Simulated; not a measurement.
# A breaking trace: 1,4-phenylene with thiolate ends, between Au (111) faces with adatoms, part 2 of 5

Wanted: the geometry, energy and conductance at each step of a pull.

DFT PBE, plane waves, PAW; relaxation of a junction, electrodes held but for their tips (the session's first sound run).

So far. Step 2 (Relaxation of the scattering region, displacement -1.2 …): The largest force component on a free atom ends at 0.033 eV/Å, under the limit of 0.05. 

### 3. The open system, displacement -1.2 Å

This step: DFT PBE, plane waves, PAW; transmission of a junction between electrodes.

The cell is now read as a scatterer between two semi-infinite leads, named by two sites one period apart. The scattering states in its self-consistent potential are matched to the leads' states at each energy. A mesh across the current samples the surface zone of the faces.

The input, input.yaml:

```yaml
crystal:
  lattice:
    - [8.8246926292, 0.0, 0.0]
    - [4.4123463146, 7.6424079975, 0.0]
    - [0.0, 0.0, 21.2059468315]
  atoms:
    - { symbol: Au, position: [0.833333333, 0.833333333, 0.0] }
    - { symbol: Au, position: [0.833333333, 0.166666667, 0.0] }
    - { symbol: Au, position: [0.833333333, 0.5, 0.0] }
    - { symbol: Au, position: [0.166666667, 0.833333333, 0.0] }
    - { symbol: Au, position: [0.166666667, 0.166666667, 0.0] }
    - { symbol: Au, position: [0.166666667, 0.5, 0.0] }
    - { symbol: Au, position: [0.5, 0.833333333, 0.0] }
    - { symbol: Au, position: [0.5, 0.166666667, 0.0] }
    - { symbol: Au, position: [0.5, 0.5, 0.0] }
    - { symbol: Au, position: [0.944444444, 0.944444444, 0.113259603] }
    - { symbol: Au, position: [0.944444444, 0.277777778, 0.113259603] }
    - { symbol: Au, position: [0.944444444, 0.611111111, 0.113259603] }
    - { symbol: Au, position: [0.277777778, 0.944444444, 0.113259603] }
    - { symbol: Au, position: [0.277777778, 0.277777778, 0.113259603] }
    - { symbol: Au, position: [0.277777778, 0.611111111, 0.113259603] }
    - { symbol: Au, position: [0.611111111, 0.944444444, 0.113259603] }
    - { symbol: Au, position: [0.611111111, 0.277777778, 0.113259603] }
    - { symbol: Au, position: [0.611111111, 0.611111111, 0.113259603] }
    - { symbol: Au, position: [0.055555556, 0.055555556, 0.226519206] }
    - { symbol: Au, position: [0.055555556, 0.388888889, 0.226519206] }
    - { symbol: Au, position: [0.055555556, 0.722222222, 0.226519206] }
    - { symbol: Au, position: [0.388888889, 0.055555556, 0.226519206] }
    - { symbol: Au, position: [0.388888889, 0.388888889, 0.226519206] }
    - { symbol: Au, position: [0.388888889, 0.722222222, 0.226519206] }
    - { symbol: Au, position: [0.722222222, 0.055555556, 0.226519206] }
    - { symbol: Au, position: [0.722222222, 0.388888889, 0.226519206] }
    - { symbol: Au, position: [0.722222222, 0.722222222, 0.226519206] }
    - { symbol: Au, position: [0.4982476266, 0.4892582423, 0.3263834065] }
    - { symbol: S, position: [0.544189994, 0.2484917439, 0.3876644875] }
    - { symbol: C, position: [0.5190285905, 0.3862787748, 0.4509954915] }
    - { symbol: C, position: [0.6668452616, 0.383127576, 0.4784172841] }
    - { symbol: C, position: [0.6453200552, 0.4974285602, 0.5264958417] }
    - { symbol: C, position: [0.475692441, 0.6170994895, 0.5493450978] }
    - { symbol: C, position: [0.3278809136, 0.6202475547, 0.5219300974] }
    - { symbol: C, position: [0.3493912893, 0.5059874821, 0.473829835] }
    - { symbol: S, position: [0.4509141586, 0.7541491775, 0.6128906812] }
    - { symbol: H, position: [0.7968414057, 0.2907637128, 0.4605230257] }
    - { symbol: H, position: [0.758008228, 0.4966797845, 0.5479497109] }
    - { symbol: H, position: [0.1978949987, 0.7125993353, 0.5398396699] }
    - { symbol: H, position: [0.2366612402, 0.5069301291, 0.4523149678] }
    - { symbol: Au, position: [0.5013973163, 0.5112025844, 0.6737337154] }
    - { symbol: Au, position: [0.277777778, 0.277777778, 0.773480794] }
    - { symbol: Au, position: [0.277777778, 0.611111111, 0.773480794] }
    - { symbol: Au, position: [0.277777778, 0.944444444, 0.773480794] }
    - { symbol: Au, position: [0.611111111, 0.277777778, 0.773480794] }
    - { symbol: Au, position: [0.611111111, 0.611111111, 0.773480794] }
    - { symbol: Au, position: [0.611111111, 0.944444444, 0.773480794] }
    - { symbol: Au, position: [0.944444444, 0.277777778, 0.773480794] }
    - { symbol: Au, position: [0.944444444, 0.611111111, 0.773480794] }
    - { symbol: Au, position: [0.944444444, 0.944444444, 0.773480794] }
    - { symbol: Au, position: [0.388888889, 0.388888889, 0.886740397] }
    - { symbol: Au, position: [0.388888889, 0.722222222, 0.886740397] }
    - { symbol: Au, position: [0.388888889, 0.055555556, 0.886740397] }
    - { symbol: Au, position: [0.722222222, 0.388888889, 0.886740397] }
    - { symbol: Au, position: [0.722222222, 0.722222222, 0.886740397] }
    - { symbol: Au, position: [0.722222222, 0.055555556, 0.886740397] }
    - { symbol: Au, position: [0.055555556, 0.388888889, 0.886740397] }
    - { symbol: Au, position: [0.055555556, 0.722222222, 0.886740397] }
    - { symbol: Au, position: [0.055555556, 0.055555556, 0.886740397] }
kpoints:
  mp_grid: { grid: [4, 4, 1] }
scf:
  occupations: { method: fermi_dirac, width: 0.1 }
hamiltonian:
  xc: pbe
output:
  transmission:
    leads: [[50, 8]]
    e_range: [-0.42, 0.42]
    de: 0.035
    kmesh: [4, 4]
  write_potential: true
  write_density: true
  volumetric_format: npy
```

Command:

```sh
dft run input.yaml --threads 16 --pin off --max-ram 61440MiB --backend cuda --events-out ev --progress --plain --runs-dir out --max-vram 78GiB
```

Numbers of over 12 decimals in the logs are rounded to 6 here.

Output:

```text
[...]
Crystal: 59 atoms, lattice volume = 1430.169 Å³
Basis set: ecut = 420 eV, 27989 PW (Γ)
Bands: 560, of which v1, the nominal top of the filled ones, is band 467 counted from 1 (466 counted from 0)
Symmetry: 1 space group operations
[...]
k-points: 10 of 16 (time reversal used)
[...]
SCF iter   1: F=—  HF=-621384.456170 eV  |F-HF|=—  |Δ(HF+E_count)|=         —  Δρ=4.22e-3  dr2=5.81e0  ethr=1.77e-3  ⟨swp⟩=6.0  Hψ=21193  notcnv=0  defer=273
[...]
SCF iter   8: F=-621384.222949 eV  HF=-621384.222949 eV  |F-HF|=3.49e-9  |Δ(HF+E_count)|=   1.26e-7  Δρ=1.67e-6  dr2=3.78e-8  ethr=1.07e-11  ⟨swp⟩=12.6  Hψ=24644  notcnv=0
SCF 1 converged in 8 iterations: F = -621384.222949 eV  dr2 = 3.78e-8
[...]
transmission: 28 of 280 steps passed
transmission: 59 of 280 steps passed
[...]
transmission: 280 of 280 steps passed
[...]
SCF converged after 8 iterations
[...]
--- Transmission ---
  basis      : 595 plane waves across, 28 finite elements along
  points     : 10, standing for a mesh of 4 x 4
  on the GPU : 10 of these points
  filling    : by the input's occupations and mesh, since the crystals that have channels conduct as metals do. If one of these is a semiconductor, that mesh has misplaced its level
  energies   : 25 from -0.420000 to 0.420000 eV about the Fermi level, 0.035000 eV apart; the leads are filled to 0.000000 eV, and channels, transmission and decay are at 0.000000 eV
  crystal 0  : Au9, at the sites [50, 8], period 2.4018 Å, over 12.01 Å; its Hamiltonian steps by up to 38.6 meV: too much for a lead, lay more layers or, if its atoms are ordered, name the step of that order
    offset         : up to 0.0000 Å between an atom of the period and one for which it stands
    filled         : 46.6 meV under the level at which it is neutral
    channels       : 7.687500e0 a spin
    conductance    : 8.7783e14 S/m² at 300 K; may be off by some 0.0 % by where its bands' edges are placed, 11.8 % from the k-mesh, 0.0 % from the distance to neutral
  junction   : crystal 0 to crystal 0, 0.50 to 19.31 Å
    transmission   : 6.565463e-1 a spin
    conductance    : 7.5662e13 S/m² at 300 K (7.9324e13 on every other point, 7.5287e13 on every other energy)
    error estimate : 0.5 % from the energy spacing and 0.8 % from band edges of the leads and from resonances (wavevectors taken as independent; lower de), 12.7 % from the k-mesh, 15.2 % from the steps of its leads' Hamiltonians or their offsets (lay more layers), 8.3 % from the distance to neutral
    resistance     : 1.2078e-2 Ω µm² beyond half of each lead's own
```

It took 2.4 min on 1 × NVIDIA GB200 with 16 threads of Arm Neoverse V2, shared host; peak memory 9.4 GiB; 18 min of CPU time.

In the SCF lines HF is the Harris–Foulkes energy and dr2 the Hartree energy of the density residual, in eV; the loop may stop once dr2 is under the threshold and the program's other checks hold. Hψ counts applications of the Hamiltonian.

This step gave:

```
energy at zero smearing                                      : -621383.9473 eV
transmission at the Fermi level (a spin, zone mean)          : 0.6565
potential step in the lower lead                             : 38.6 meV
conductance of the junction                                  : 0.6586 G₀
conductance of the bulk lead, a 3×3 cell, mean over the mesh : 7.641 G₀
channels of the bulk lead, one spin, mean over the mesh      : 7.688
```

Table of transmission, one spin by energy, zero at the Fermi level:

```tsv
energy (eV)	transmission, one spin
-0.420	0.968
-0.350	0.958
-0.280	0.916
-0.210	0.892
-0.175	0.850
-0.105	0.784
-0.035	0.701
0.000	0.656
0.035	0.617
0.105	0.548
0.175	0.452
0.210	0.414
0.280	0.359
0.350	0.442
0.385	0.451
0.420	0.412
```

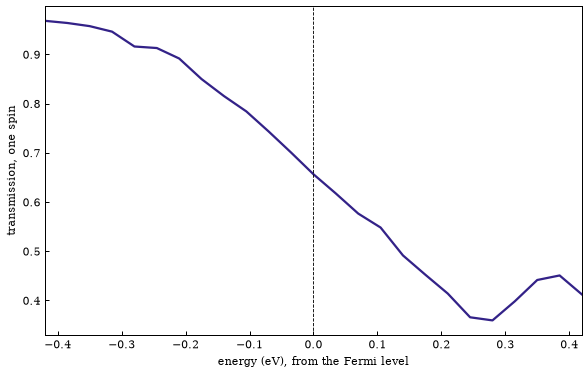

Transmission, one spin against energy.

The open channels of the lead, one spin by energy, zero at the Fermi level:

```tsv
energy (eV)	open channels of the lead, one spin
-0.420	5.81
-0.385	6.56
-0.315	6.44
-0.280	6.44
-0.210	7.69
-0.175	7.44
-0.140	7.69
-0.070	7.56
-0.035	7.69
0.000	7.69
0.035	7.69
0.070	7.69
0.140	7.69
0.175	7.69
0.210	7.69
0.280	7.31
0.315	7.31
0.385	7.31
0.420	7.31
```

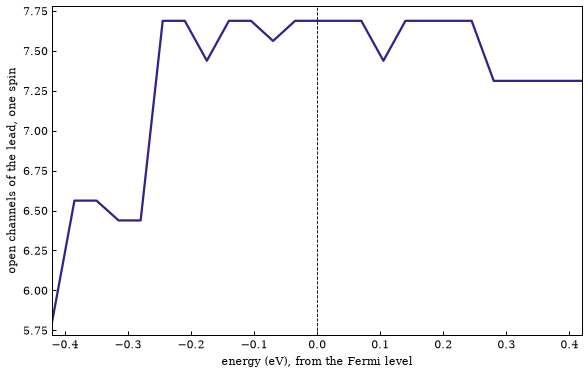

Open channels of the lead, one spin, plotted against energy.

The planar mean of the electrostatic potential energy, less the Fermi level oscillates, so the rows of the table below give means over windows of 2 Å about each position, cut where the curve ends. Its maxima inside the range that stand out by 2 % of the span (Å: eV): 1.2: 0.941, 3.7: 0.893, 9.0: 3.70, 10.6: 2.50, 12.2: 3.70, 17.5: 0.893, 20.0: 0.941. Its minima: 2.4: -16.2, 4.9: -15.9, 9.9: 1.1, 11.2: 1.23, 16.3: -15.9, 18.7: -16.0.

The planar mean of the electrostatic potential energy, less the Fermi level by z; means over each step:

```tsv
z (Å)	planar mean of the electrostatic potential energy, less the Fermi level (eV)
0	-9.50
2	-8.62
4	-6.88
6	-1.47
8	3.17
10	2.11
12	2.64
14	2.87
16	-8.04
18	-6.93
20	-6.26
```

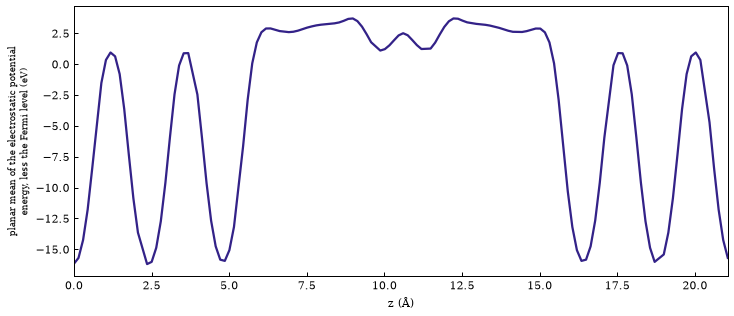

Planar mean of the electrostatic potential energy, less the Fermi level, plotted against z.

By hand: the program gives 7.5662 × 10^13 S/m² over the cell's cross-section of 67.44 Å² = 6.744 × 10^-19 m², so one cell conducts 5.103 × 10^-5 S. Divided by G0 = 2e²/h = 7.748 × 10^-5 S this is 0.659 G0, a resistance of 19.6 kΩ.

The conductance is 0.659 G₀. The lead's Hamiltonian steps by 38.6 meV, which the program calls too much for a lead. The largest term of the program's error estimate is 15 %, from the steps of its leads' Hamiltonians or their offsets.

### 4. Relaxing the junction, displacement -0.6 Å

This step: DFT PBE, plane waves, PAW; relaxation of a junction, electrodes held but for their tips.

The electrodes are moved to a displacement of -0.6 Å, starting from the last relaxed geometry, with the added length put in thirds behind each tip atom and into one gap between the tips; the free atoms then relax.

The cell differs from the one that the last finished run ended in (c 21.206 → 21.806 Å).

The input, input.yaml:

```yaml
crystal:
  lattice:
    - [8.8246926292, 0.0, 0.0]
    - [4.4123463146, 7.6424079975, 0.0]
    - [0.0, 0.0, 21.8059468315]
  atoms:
    - { symbol: Au, position: [0.833333333, 0.833333333, 0.0] }
    - { symbol: Au, position: [0.833333333, 0.166666667, 0.0] }
    - { symbol: Au, position: [0.833333333, 0.5, 0.0] }
    - { symbol: Au, position: [0.166666667, 0.833333333, 0.0] }
    - { symbol: Au, position: [0.166666667, 0.166666667, 0.0] }
    - { symbol: Au, position: [0.166666667, 0.5, 0.0] }
    - { symbol: Au, position: [0.5, 0.833333333, 0.0] }
    - { symbol: Au, position: [0.5, 0.166666667, 0.0] }
    - { symbol: Au, position: [0.5, 0.5, 0.0] }
    - { symbol: Au, position: [0.944444444, 0.944444444, 0.110143216] }
    - { symbol: Au, position: [0.944444444, 0.277777778, 0.110143216] }
    - { symbol: Au, position: [0.944444444, 0.611111111, 0.110143216] }
    - { symbol: Au, position: [0.277777778, 0.944444444, 0.110143216] }
    - { symbol: Au, position: [0.277777778, 0.277777778, 0.110143216] }
    - { symbol: Au, position: [0.277777778, 0.611111111, 0.110143216] }
    - { symbol: Au, position: [0.611111111, 0.944444444, 0.110143216] }
    - { symbol: Au, position: [0.611111111, 0.277777778, 0.110143216] }
    - { symbol: Au, position: [0.611111111, 0.611111111, 0.110143216] }
    - { symbol: Au, position: [0.055555556, 0.055555556, 0.220286433] }
    - { symbol: Au, position: [0.055555556, 0.388888889, 0.220286433] }
    - { symbol: Au, position: [0.055555556, 0.722222222, 0.220286433] }
    - { symbol: Au, position: [0.388888889, 0.055555556, 0.220286433] }
    - { symbol: Au, position: [0.388888889, 0.388888889, 0.220286433] }
    - { symbol: Au, position: [0.388888889, 0.722222222, 0.220286433] }
    - { symbol: Au, position: [0.722222222, 0.055555556, 0.220286433] }
    - { symbol: Au, position: [0.722222222, 0.388888889, 0.220286433] }
    - { symbol: Au, position: [0.722222222, 0.722222222, 0.220286433] }
    - { symbol: Au, position: [0.498247627, 0.489258242, 0.326574637] }
    - { symbol: S, position: [0.544189994, 0.248491744, 0.386169542] }
    - { symbol: C, position: [0.519028591, 0.386278775, 0.447757967] }
    - { symbol: C, position: [0.666845262, 0.383127576, 0.474425237] }
    - { symbol: C, position: [0.645320055, 0.49742856, 0.530352702] }
    - { symbol: C, position: [0.475692441, 0.617099489, 0.552573251] }
    - { symbol: C, position: [0.327880914, 0.620247555, 0.516740776] }
    - { symbol: C, position: [0.349391289, 0.505987482, 0.469964013] }
    - { symbol: S, position: [0.450914159, 0.754149178, 0.614370351] }
    - { symbol: H, position: [0.796841406, 0.290763713, 0.457023347] }
    - { symbol: H, position: [0.758008228, 0.496679785, 0.551216259] }
    - { symbol: H, position: [0.197894999, 0.712599335, 0.543329369] }
    - { symbol: H, position: [0.23666124, 0.506930129, 0.449041137] }
    - { symbol: Au, position: [0.501397316, 0.511202584, 0.673539262] }
    - { symbol: Au, position: [0.277777778, 0.277777778, 0.779713567] }
    - { symbol: Au, position: [0.277777778, 0.611111111, 0.779713567] }
    - { symbol: Au, position: [0.277777778, 0.944444444, 0.779713567] }
    - { symbol: Au, position: [0.611111111, 0.277777778, 0.779713567] }
    - { symbol: Au, position: [0.611111111, 0.611111111, 0.779713567] }
    - { symbol: Au, position: [0.611111111, 0.944444444, 0.779713567] }
    - { symbol: Au, position: [0.944444444, 0.277777778, 0.779713567] }
    - { symbol: Au, position: [0.944444444, 0.611111111, 0.779713567] }
    - { symbol: Au, position: [0.944444444, 0.944444444, 0.779713567] }
    - { symbol: Au, position: [0.388888889, 0.388888889, 0.889856784] }
    - { symbol: Au, position: [0.388888889, 0.722222222, 0.889856784] }
    - { symbol: Au, position: [0.388888889, 0.055555556, 0.889856784] }
    - { symbol: Au, position: [0.722222222, 0.388888889, 0.889856784] }
    - { symbol: Au, position: [0.722222222, 0.722222222, 0.889856784] }
    - { symbol: Au, position: [0.722222222, 0.055555556, 0.889856784] }
    - { symbol: Au, position: [0.055555556, 0.388888889, 0.889856784] }
    - { symbol: Au, position: [0.055555556, 0.722222222, 0.889856784] }
    - { symbol: Au, position: [0.055555556, 0.055555556, 0.889856784] }
kpoints:
  mp_grid: { grid: [2, 2, 1] }
scf:
  occupations: { method: fermi_dirac, width: 0.1 }
hamiltonian:
  xc: pbe
relax:
  constraints:
    - { sites: [0, 1, 2, 3, 4, 5, 6, 7, 8, 9, 10, 11, 12, 13, 14, 15, 16, 17, 18, 19, 20, 21, 22, 23, 24, 25, 26, 41, 42, 43, 44, 45, 46, 47, 48, 49, 50, 51, 52, 53, 54, 55, 56, 57, 58] }
  f_tol: 0.05
  max_steps: 45
```

Output:

```text
[...]
Crystal: 59 atoms, lattice volume = 1470.635 Å³
Basis set: ecut = 420 eV, 28795 PW (Γ), exchange–correlation on 120×120×300 points (8 copies of the dense FFT grid, shifted against one another)
Bands: 560, of which v1, the nominal top of the filled ones, is band 467 counted from 1 (466 counted from 0)
Symmetry: 1 space group operations
[...]
k-points: 4
[...]
- { symbol: S, position: [0.457690, 0.732454, 0.615662] }
    - { symbol: H, position: [0.795326, 0.298164, 0.457812] }
    - { symbol: H, position: [0.762246, 0.483742, 0.548782] }
    - { symbol: H, position: [0.202304, 0.703608, 0.542214] }
    - { symbol: H, position: [0.235352, 0.517759, 0.451342] }
[...]
- { symbol: Au, position: [0.722222, 0.055556, 0.889856784] }
    - { symbol: Au, position: [0.055556, 0.388889, 0.889856784] }
    - { symbol: Au, position: [0.055556, 0.722222222, 0.889856784] }
    - { symbol: Au, position: [0.055556, 0.055556, 0.889856784] }
[key lines of the parts left out:]
SCF converged after 6 iterations
```

Elapsed: 6.1 s, on 1 × NVIDIA GB200 with 16 threads; peak memory 1.6 GiB.

Step by step:

```tsv
step	energy less that of the first step (eV)	largest force component (eV/Å)
1	0.0000	3.3313
2	-0.9006	1.4660
3	-1.0627	0.5700
4	-1.0910	0.1172
5	-1.0923	0.0256
```

The atoms that moved most (Å):

```tsv
atom	dx	dy	dz	length
Au28	0.010	0.015	-0.191	0.191
Au41	-0.009	-0.019	0.188	0.189
S36	-0.036	-0.166	0.028	0.172
S29	0.051	0.154	-0.037	0.166
C34	0.004	-0.043	0.142	0.149
H38	-0.020	-0.099	-0.053	0.114
H40	0.036	0.083	0.050	0.103
C33	-0.014	-0.093	-0.031	0.099
```

By hand: the energy changes by -0.2821 eV over 0.60 Å, a mean force of -0.470 eV/Å × 1.602 = -0.75 nN, on the relaxations' thin mesh.

The largest force component on a free atom ends at 0.026 eV/Å, under the limit of 0.05. 

(Continued in part 3 of 5.)

[Logs are printed without paths, hosts, clocks, repeated set-up lines and the standing remarks that a program may print on its own settings, such as how far it seeks lower states.]

[Hosts, paths, dates, database ids (printed as entryN), source tags and the programs' standing remarks are cut or masked in the printed files.]
